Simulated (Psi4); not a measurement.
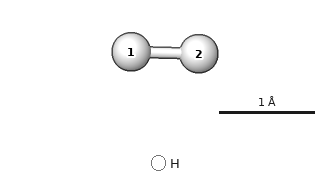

*The structure as given in the input (ball-and-stick view, seen at a tilt; atoms are numbered from 1 in the order of the input).*

## Frequency calculation, with input and output: H2 (part 1 of 4)

- system: H2, SMILES [H][H]
- method: MP2/STO-3G, RHF (Psi4 1.11)

The geometry was optimised with mp2/STO-3G.

## What the program printed
```
Psi4 1.11 release

         ----------------------------------------------------------
                                   FINDIF
         ----------------------------------------------------------

  Using finite-differences of gradients to determine vibrational frequencies and
  normal modes. Resulting frequencies are only valid at stationary points.
    Generating geometries for use with 3-point formula.
    Displacement size will be 5.00e-03.
    Number of atoms is 2.
    Number of irreps is 1.
    Number of SALCs is 3.
    Translations projected? 1. Rotations projected? 0.
    Index of SALCs per irrep:
      1 :  0  1  2
    Number of SALCs per irrep:
      Irrep 1: 3
    Number of geometries (including reference) is 7.
    Number of displacements per irrep:
      Irrep 1: 6
 7 displacements needed ...

  //>>>>>>>>>>>>>>>>>>>>>>>>>>>>>>>>>>>//
  //    FiniteDifference Computations  //
  //<<<<<<<<<<<<<<<<<<<<<<<<<<<<<<<<<<<//

    -----------------------------------------------------------------------
                               Psi4 1.11 release

    h
    h
    h

    -----------------------------------------------------------------------

    Memory:     1.5 GiB
    Threads:    1
                ecpint, einsums, f̶o̶r̶t̶e̶, gauxc, gcp, g̶d̶m̶a̶, geometric, g̶p̶u̶_̶d̶f̶c̶c̶,
                i̶n̶t̶e̶g̶r̶a̶t̶o̶r̶x̶x̶, i̶p̶i̶, libefp, m̶d̶i̶, m̶p̶2̶d̶, m̶r̶c̶c̶, ooo,
                o̶p̶e̶n̶f̶e̶r̶m̶i̶o̶n̶p̶s̶i̶4̶, pcmsolver, p̶s̶i̶4̶f̶o̶c̶k̶c̶i̶, p̶s̶i̶x̶a̶s̶,
                p̶y̶e̶i̶n̶s̶u̶m̶s̶, r̶e̶s̶p̶, s̶i̶m̶i̶n̶t̶, s̶n̶s̶m̶p̶2̶,
                v̶2̶r̶d̶m̶_̶c̶a̶s̶s̶c̶f̶

gradient() will perform analytic gradient computation.

   => Loading Basis Set <=

    Name: STO-3G
    Role: ORBITAL
    Keyword: BASIS

         ---------------------------------------------------------
                                   SCF
                              RHF Reference
                        1 Threads,   1525 MiB Core
         ---------------------------------------------------------

  ==> Geometry <==

    Molecular point group: c1
    Full point group: D_inf_h

    Geometry (in Bohr), charge = 0, multiplicity = 1:

       Center              X                  Y                   Z               Mass
    ------------   -----------------  -----------------  -----------------  -----------------
         H            0.683831926345    -0.000000000000     0.000000000000     1.007825032230
         H           -0.683831926345     0.000000000000     0.000000000000     1.007825032230

  Running in c1 symmetry.

  Rotational constants: A = ************  B =     63.86756  C =     63.86756 [cm^-1]
  Rotational constants: A = ************  B = 1914701.38303  C = 1914701.38303 [MHz]
  Nuclear repulsion =    0.731173817333246

  Charge       = 0
  Multiplicity = 1
  Electrons    = 2
  Nalpha       = 1
  Nbeta        = 1

  ==> Algorithm <==

  SCF Algorithm Type is DF.
  DIIS enabled.
  MOM disabled.
  Fractional occupation disabled.
  Guess Type is SAD.
  Energy threshold   = 1.00e-10
  Density threshold  = 1.00e-10
  Integral threshold = 1.00e-12

  ==> Primary Basis <==

  Basis Set: STO-3G
    Blend: STO-3G
    Number of shells: 2
    Number of basis functions: 2
    Number of Cartesian functions: 2
    Spherical Harmonics?: true
    Max angular momentum: 0

   => Loading Basis Set <=

    Name: (STO-3G AUX)
    Role: JKFIT
    Keyword: DF_BASIS_SCF

  ==> Integral Setup <==

  DFHelper Memory: AOs need 0.000 GiB; user supplied 1.118 GiB.
  SCF_SUBTYPE=INCORE selected. In-core MEM_DF algorithm will be used.
  Using in-core AOs.

  ==> MemDFJK: Density-Fitted J/K Matrices <==

    J tasked:                   Yes
    K tasked:                   Yes
    wK tasked:                   No
    Memory [MiB]:              1144
    Algorithm:                 Core
    Schwarz Cutoff:           1E-12
    Mask sparsity (%):       0.0000
    Fitting Condition:        1E-10

   => Auxiliary Basis Set <=

  Basis Set: (STO-3G AUX)
    Blend: DEF2-UNIVERSAL-JKFIT
    Number of shells: 12
    Number of basis functions: 36
    Number of Cartesian functions: 40
    Spherical Harmonics?: true
    Max angular momentum: 2

  Minimum eigenvalue in the overlap matrix is 3.2947618048E-01.
  Reciprocal condition number of the overlap matrix is 1.9722926224E-01.
    Using symmetric orthogonalization.

  ==> Pre-Iterations <==

  SCF Guess: Superposition of Atomic Densities via on-the-fly atomic UHF (no occupation information).

   -------------------------
    Irrep   Nso     Nmo
   -------------------------
     A          2       2
   -------------------------
    Total       2       2
   -------------------------

  ==> Iterations <==

                           Total Energy        Delta E     RMS |[F,P]|

   @DF-RHF iter SAD:    -0.72304886496956   -7.23049e-01   0.00000e+00
   @DF-RHF iter   1:    -1.11739768933883   -3.94349e-01   1.05817e-16 DIIS
   @DF-RHF iter   2:    -1.11739768933883    0.00000e+00   1.05817e-16 DIIS
  Energy and wave function converged.

  ==> Post-Iterations <==

    Orbital Energies [Eh]
    ---------------------

    Doubly Occupied:

       1A     -0.585368

    Virtual:

       2A      0.688017

    Final Occupation by Irrep:
              A
    DOCC [     1 ]
    NA   [     1 ]
    NB   [     1 ]

  @DF-RHF Final Energy:    -1.11739768933883

   => Energetics <=

    Nuclear Repulsion Energy =              0.7311738173332457
    One-Electron Energy =                  -2.5264073398619793
    Two-Electron Energy =                   0.6778358331899061
    Total Energy =                         -1.1173976893388275

Computation Completed

Properties will be evaluated at   0.000000,   0.000000,   0.000000 [a0]

Properties computed using the SCF density matrix

 Multipole Moments:

 ------------------------------------------------------------------------------------
     Multipole            Electronic (a.u.)      Nuclear  (a.u.)        Total (a.u.)
 ------------------------------------------------------------------------------------

 L = 1.  Multiply by 2.5417464519 to convert [e a0] to [Debye]
 Dipole X            :         -0.0000000            0.0000000           -0.0000000
 Dipole Y            :          0.0000000            0.0000000            0.0000000
 Dipole Z            :          0.0000000            0.0000000            0.0000000
 Magnitude           :                                                    0.0000000

 ------------------------------------------------------------------------------------

	total time  =          0 seconds =       0.00 minutes

  //>>>>>>>>>>>>>>>>>>>>>>>>>>>>>>>>>>>//
  //               DFMP2               //
  //<<<<<<<<<<<<<<<<<<<<<<<<<<<<<<<<<<<//

   => Loading Basis Set <=

    Name: (STO-3G AUX)
    Role: RIFIT
    Keyword: DF_BASIS_MP2

	 --------------------------------------------------------
	                          DF-MP2
	      2nd-Order Density-Fitted Moller-Plesset Theory
	              RMP2 Wavefunction,   1 Threads

	 --------------------------------------------------------

   => Auxiliary Basis Set <=

  Basis Set: (STO-3G AUX)
    Blend: DEF2-SVP-RI
    Number of shells: 12
    Number of basis functions: 28
    Number of Cartesian functions: 30
    Spherical Harmonics?: true
    Max angular momentum: 2

	 --------------------------------------------------------
	                 NBF =     2, NAUX =    28
	 --------------------------------------------------------
	   CLASS    FOCC     OCC    AOCC    AVIR     VIR    FVIR
	   PAIRS       0       1       1       1       1       0
	 --------------------------------------------------------

  DFHelper Memory: AOs need 0.000 GiB; user supplied 1.118 GiB.
  SCF_SUBTYPE=INCORE selected. In-core MEM_DF algorithm will be used.
  Using in-core AOs.

         ------------------------------------------------------------
                                     CPHF
         ------------------------------------------------------------

  ==> Geometry <==

    Molecular point group: c1
    Full point group: D_inf_h

    Geometry (in Bohr), charge = 0, multiplicity = 1:

       Center              X                  Y                   Z               Mass
    ------------   -----------------  -----------------  -----------------  -----------------
         H            0.683831926345    -0.000000000000     0.000000000000     1.007825032230
         H           -0.683831926345     0.000000000000     0.000000000000     1.007825032230

  Nuclear repulsion =    0.731173817333246
  Reference energy  =   -1.117397689338828

  ==> Basis Set <==

  Basis Set: STO-3G
    Blend: STO-3G
    Number of shells: 2
    Number of basis functions: 2
    Number of Cartesian functions: 2
    Spherical Harmonics?: true
    Max angular momentum: 0

   Number of roots    =         1
   Preconditioning    =    JACOBI
   Convergence cutoff =     1E-06
   Maximum iterations =       100

   => Auxiliary Basis Set <=

  Basis Set: (STO-3G AUX)
    Blend: DEF2-UNIVERSAL-JKFIT
    Number of shells: 12
    Number of basis functions: 36
    Number of Cartesian functions: 40
    Spherical Harmonics?: true
    Max angular momentum: 2

  ==> CPHF Iterations <==

  => Iterations <=

             Iter  Converged  Remaining    Residual
  CGR           1          1          0   1.124E-17

    CGRSolver converged.

  ==> DFCorrGrad: Density-Fitted Correlated Gradients <==

    Integrals threads:           1
    Memory [GiB]:            1.118
    Schwarz Cutoff:          0E+00
    Fitting Condition:       1E-10

   => Auxiliary Basis Set <=

  Basis Set: (STO-3G AUX)
    Blend: DEF2-UNIVERSAL-JKFIT
    Number of shells: 12
    Number of basis functions: 36
    Number of Cartesian functions: 40
    Spherical Harmonics?: true
    Max angular momentum: 2

	-----------------------------------------------------------
	 ==================> DF-MP2 Energies <====================
	-----------------------------------------------------------
	 Reference Energy          =      -1.1173976893388275 [Eh]
	 Singles Energy            =      -0.0000000000000000 [Eh]
	 Same-Spin Energy          =       0.0000000000000000 [Eh]
	 Opposite-Spin Energy      =      -0.0127589703532628 [Eh]
	 Correlation Energy        =      -0.0127589703532628 [Eh]
	 Total Energy              =      -1.1301566596920904 [Eh]
	-----------------------------------------------------------
	 ================> DF-SCS-MP2 Energies <==================
	-----------------------------------------------------------
	 SCS Same-Spin Scale       =       0.3333333333333333 [-]
	 SCS Opposite-Spin Scale   =       1.2000000000000000 [-]
	 SCS Same-Spin Energy      =       0.0000000000000000 [Eh]
	 SCS Opposite-Spin Energy  =      -0.0153107644239154 [Eh]
	 SCS Correlation Energy    =      -0.0153107644239154 [Eh]
	 SCS Total Energy          =      -1.1327084537627430 [Eh]
	-----------------------------------------------------------

  -Total Gradient:
     Atom            X                  Y                   Z
    ------   -----------------  -----------------  -----------------
       1        0.000001921173     0.000000000000     0.000000000000
       2       -0.000001921173    -0.000000000000    -0.000000000000

	total time  =          0 seconds =       0.00 minutes

    Psi4 run time: 0:00:00.33

    -----------------------------------------------------------------------
                               Psi4 1.11 release

    h
    h
    h

    -----------------------------------------------------------------------

    Memory:     1.5 GiB
    Threads:    1
                ecpint, einsums, f̶o̶r̶t̶e̶, gauxc, gcp, g̶d̶m̶a̶, geometric, g̶p̶u̶_̶d̶f̶c̶c̶,
                i̶n̶t̶e̶g̶r̶a̶t̶o̶r̶x̶x̶, i̶p̶i̶, libefp, m̶d̶i̶, m̶p̶2̶d̶, m̶r̶c̶c̶, ooo,
                o̶p̶e̶n̶f̶e̶r̶m̶i̶o̶n̶p̶s̶i̶4̶, pcmsolver, p̶s̶i̶4̶f̶o̶c̶k̶c̶i̶, p̶s̶i̶x̶a̶s̶,
                p̶y̶e̶i̶n̶s̶u̶m̶s̶, r̶e̶s̶p̶, s̶i̶m̶i̶n̶t̶, s̶n̶s̶m̶p̶2̶,
                v̶2̶r̶d̶m̶_̶c̶a̶s̶s̶c̶f̶

gradient() will perform analytic gradient computation.

  ==> Geometry <==

    Molecular point group: c1
    Full point group: D_inf_h

    Geometry (in Bohr), charge = 0, multiplicity = 1:

       Center              X                  Y                   Z               Mass
    ------------   -----------------  -----------------  -----------------  -----------------
         H            0.680310144616    -0.000000000000     0.000000000000     1.007825032230
         H           -0.680310144616     0.000000000000     0.000000000000     1.007825032230

  Running in c1 symmetry.

  Rotational constants: A = ************  B =     64.53053  C =     64.53053 [cm^-1]
  Rotational constants: A = ************  B = 1934576.47723  C = 1934576.47723 [MHz]
  Nuclear repulsion =    0.734958906546828

  Charge       = 0
  Multiplicity = 1
  Electrons    = 2
  Nalpha       = 1
  Nbeta        = 1

   => Auxiliary Basis Set <=

  Basis Set: (STO-3G AUX)
    Blend: DEF2-UNIVERSAL-JKFIT
    Number of shells: 12
    Number of basis functions: 36
    Number of Cartesian functions: 40
    Spherical Harmonics?: true
    Max angular momentum: 2

  Minimum eigenvalue in the overlap matrix is 3.2703315777E-01.
  Reciprocal condition number of the overlap matrix is 1.9548095605E-01.
    Using symmetric orthogonalization.

  ==> Iterations <==

                           Total Energy        Delta E     RMS |[F,P]|

   @DF-RHF iter SAD:    -0.72408338052272   -7.24083e-01   0.00000e+00
   @DF-RHF iter   1:    -1.11746914218275   -3.93386e-01   1.59201e-16 DIIS
   @DF-RHF iter   2:    -1.11746914218275    4.44089e-16   5.30671e-17 DIIS
  Energy and wave function converged.

  ==> Post-Iterations <==

    Final Occupation by Irrep:
              A
    DOCC [     1 ]
    NA   [     1 ]
    NB   [     1 ]

  @DF-RHF Final Energy:    -1.11746914218275

   => Energetics <=

    Nuclear Repulsion Energy =              0.7349589065468283
    One-Electron Energy =                  -2.5309752704914450
    Two-Electron Energy =                   0.6785472217618651
    Total Energy =                         -1.1174691421827516

Computation Completed

Properties will be evaluated at   0.000000,   0.000000,   0.000000 [a0]

Properties computed using the SCF density matrix

 Multipole Moments:

 ------------------------------------------------------------------------------------
     Multipole            Electronic (a.u.)      Nuclear  (a.u.)        Total (a.u.)
 ------------------------------------------------------------------------------------

 L = 1.  Multiply by 2.5417464519 to convert [e a0] to [Debye]
 Dipole X            :         -0.0000000            0.0000000           -0.0000000
 Dipole Y            :          0.0000000            0.0000000            0.0000000
 Dipole Z            :          0.0000000            0.0000000            0.0000000
 Magnitude           :                                                    0.0000000

 ------------------------------------------------------------------------------------

	total time  =          0 seconds =       0.00 minutes

  //>>>>>>>>>>>>>>>>>>>>>>>>>>>>>>>>>>>//
  //               DFMP2               //
  //<<<<<<<<<<<<<<<<<<<<<<<<<<<<<<<<<<<//

  ==> Geometry <==

    Molecular point group: c1
    Full point group: D_inf_h

    Geometry (in Bohr), charge = 0, multiplicity = 1:

       Center              X                  Y                   Z               Mass
    ------------   -----------------  -----------------  -----------------  -----------------
         H            0.680310144616    -0.000000000000     0.000000000000     1.007825032230
         H           -0.680310144616     0.000000000000     0.000000000000     1.007825032230

  Nuclear repulsion =    0.734958906546828
  Reference energy  =   -1.117469142182752

  => Iterations <=

             Iter  Converged  Remaining    Residual
  CGR           1          1          0   0.000E+00

    CGRSolver converged.

   => Auxiliary Basis Set <=

  Basis Set: (STO-3G AUX)
    Blend: DEF2-UNIVERSAL-JKFIT
    Number of shells: 12
    Number of basis functions: 36
    Number of Cartesian functions: 40
    Spherical Harmonics?: true
    Max angular momentum: 2
```

Cost: the Psi4 run behind this (2 atoms in its input, 2 SCF iterations) took 5.4 s of wall time on one thread of AMD EPYC 7R43 (Zen 3). The command was `psi4 -i job.inp -o job.out -n 1`. The host was shared with other jobs.
